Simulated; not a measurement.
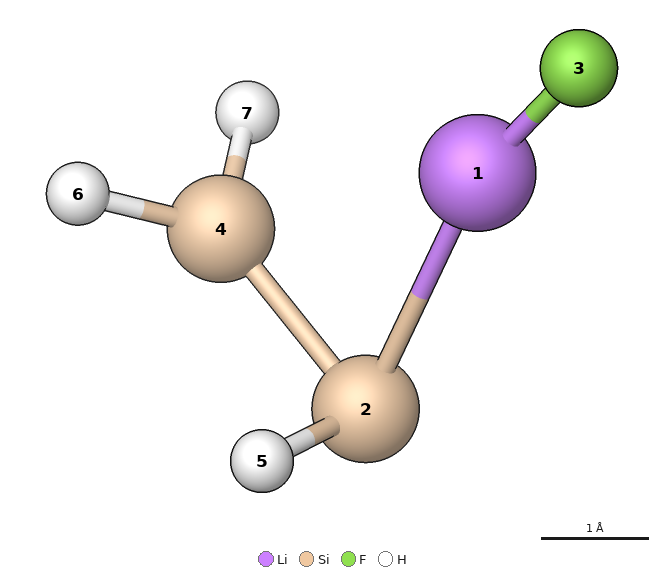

State: charge −1, singlet. The computed structure is the end point of a PBE0-D4/def2-TZVPD optimisation. No frequency run is at hand to confirm it as a minimum.

Give these bond angles: Si2–Li1–F3, Li1–Si2–Si4, Li1–Si2–H5, Si4–Si2–H5, Si2–Si4–H6, Si2–Si4–H7, H6–Si4–H7.

| angle | degrees |
| --- | --- |
| Si2–Li1–F3 | 163.6 |
| Li1–Si2–Si4 | 72.8 |
| Li1–Si2–H5 | 98.1 |
| Si4–Si2–H5 | 88.3 |
| Si2–Si4–H6 | 130.6 |
| Si2–Si4–H7 | 124.4 |
| H6–Si4–H7 | 105.0 |

Cost: the PBE0-D4/def2-TZVPD run behind this (7 atoms in its input) took 25 s (wall time) on 2 threads of Arm Neoverse V1. The host was shared with other jobs. The program was a development build.
